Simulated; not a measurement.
## Electronic structure of Al₂SbP₃ in real space

The calculation's input:

```
crystal:
  lattice:
    - [2.5351747297, 1.4636838109, 4.9521764385]
    - [-2.5351747297, 1.4636838109, 4.9521764385]
    - [0.0, -2.927367627, 4.9521764369]
  atoms:
    - { symbol: Al, position: [0.5925341377, 0.5925341377, 0.5925341377] }
    - { symbol: Al, position: [0.4074658623, 0.4074658623, 0.4074658623] }
    - { symbol: Sb, position: [0.0, 0.0, 0.0] }
    - { symbol: P, position: [0.0, 0.5, 0.0] }
    - { symbol: P, position: [0.5, 0.0, 0.0] }
    - { symbol: P, position: [0.0, 0.0, 0.5] }
kpoints:
  mp_grid: { grid: [6, 6, 6] }
hamiltonian:
  xc: r2scan
  dispersion: rvv10
scf:
  occupations: { method: fermi_dirac, width: 0.03 }
relax:
  f_tol: 0.01
  cell: {}
  max_steps: 120
output:
  write_density: true
  write_potential: true
  elf: true
  volumetric_format: npy
```

Run with:

```sh
dft run input.yaml --threads 2 --pin off --max-ram 2211MiB --backend cpu --events-out ev --progress --plain --runs-dir out
```

Below, planes, directions and counts refer to the conventional cell (a = 4.89 Å, b = 4.89 Å, c = 16.31 Å, α = 90.00°, β = 90.00°, γ = 120.00°).

The fields are those of the run's last geometry, not of the input's.

Space group R-3m; a cell that goes back to a database of computed crystals (as listed there, or changed since), not necessarily the ambient phase; started from the Li2GaCu3-166 prototype, which need not be the ambient phase.

Method: DFT, r2SCAN+rVV10, plane waves, PAW.

The density is the valence pseudo-density of a PAW calculation; it isn't the true density close to the nuclei.

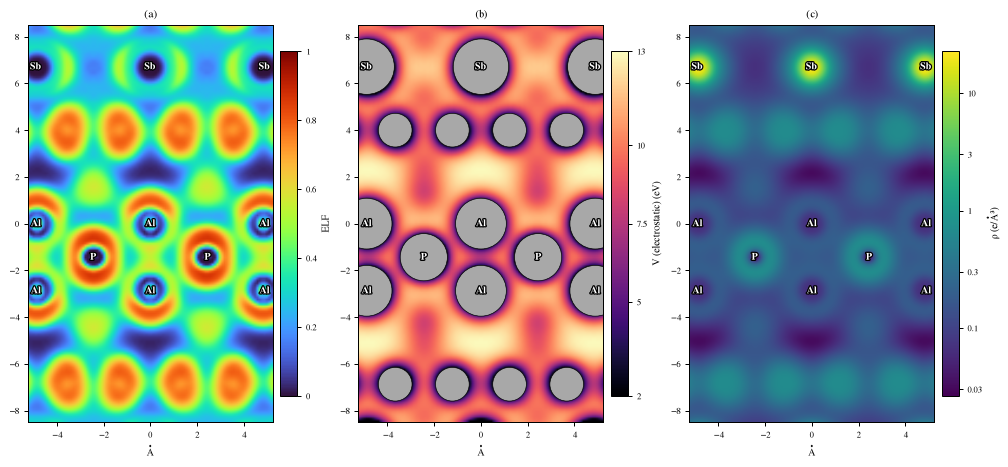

Figure 1. (a) electron localisation function; (b) electrostatic potential (local pseudopotential plus Hartree) felt by an electron; (c) valence pseudo-density on the (010) plane of the conventional cell. Grey discs cover the atomic cores in the potential map.

### Describe what can be read from this map.

Atoms in the plane: Al, Sb and P.
Atoms just off the plane (P, 0.7 Å away) can leave unmarked features too.
Al–P (2.84 Å): ρ at the midpoint is about 0.23 e/Å³; the ELF peaks at about 0.80 in the valence shell of P, 0.8 Å from its nucleus, and drops to about 0.45 between the two atoms.
Al–Al (2.87 Å): the density is about 0.19 e/Å³ at the midpoint; the ELF is about 0.55 at the midpoint.
Between the atoms the lowest density in this plane is 0.03 e/Å³.
Outside the cores the potential energy rises away from the atoms and is highest about 2.2 Å from the nearest atoms; its zero is arbitrary.

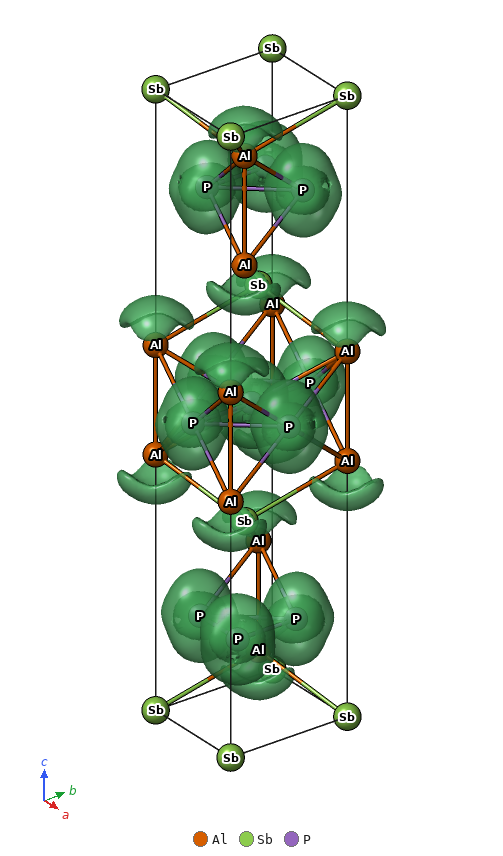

Figure 2. Isosurface of the ELF at 0.7 (green), seen slightly off an axis. Only the valence region is drawn (cores and ρ < 0.01 e/Å³ removed). Sticks mark near contacts.

### Identify the bonds, lone pairs and shells in this picture.

The surface consists of nine regions wrapped around P (the valence shell of each) and six pockets between the atoms, centred on no nucleus (multi-centre or interstitial), counted in one cell of 18 atoms. Regions shared between cells count once. Profiles from the grid: P–P (2.45 Å): the ELF peaks at about 0.75 between the atoms.

Cost: the r2SCAN+rVV10 relaxation behind this (6 atoms in its input) took 65 s on 2 threads of Arm Neoverse V1, with a peak memory of 1 GiB. The host was shared, and the program was a development build.
